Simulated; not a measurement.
# 1T-SnO₂ monolayer from above and from the side

1T-SnO₂ monolayer; a = 3.171 Å in the plane. This is the relaxed structure, by LDA.

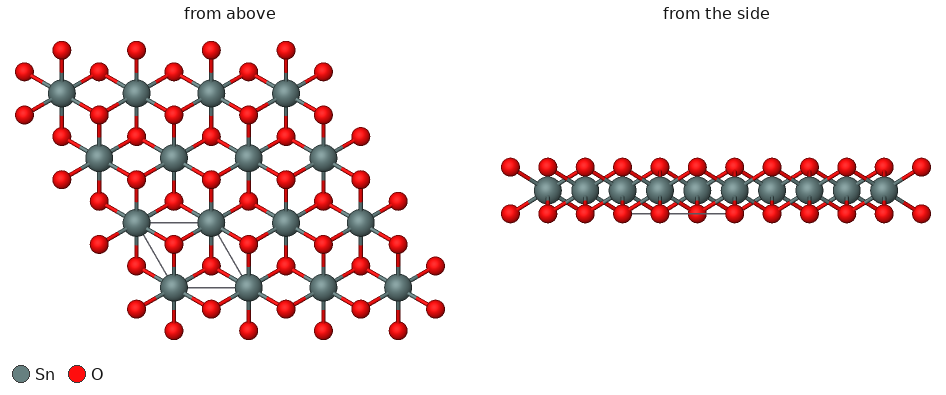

From bottom to top the planes hold O, Sn, O, and the layer measures 1.98 Å from the lowest to the highest nuclei. Around each Sn lie six O, at the corners of a distorted octahedron, 2.08 Å away. Seen from above, the upper and lower neighbours of Sn show at different places, turned by about 60°, which tells the octahedron from a prism.

Measured cost: 7.7 s on 4 threads of Intel Xeon 6975P-C (Granite Rapids), shared host (cell relaxation, LDA, SnO2, 3 atoms, k-mesh 12×12×1, cutoff 420 eV).
